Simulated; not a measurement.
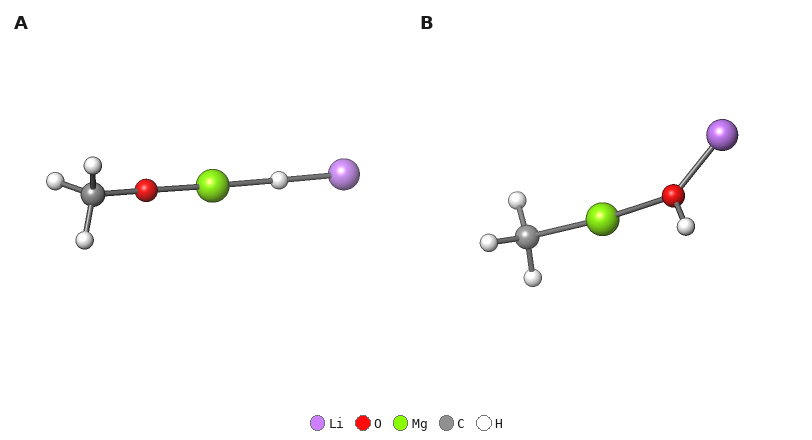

2 stationary structures of one formula. Charge +1, singlet. Geometries: PBE-D4/def2-SVP. Electronic energies: PBE-D4/def2-SVP, without zero-point energy. No frequency run is at hand to confirm each as a minimum. Each is one conformer, not always the lowest.

Which is lowest in energy, and by how much?

B is lowest; A lies 165.1 kJ/mol above it.

Cost: of two timed runs behind this (inputs of 8 atoms), the shorter took 29 s of wall time and the longer 94 s, on 2 threads of Arm Neoverse V2. The hosts were shared with other jobs. The program was a development build.
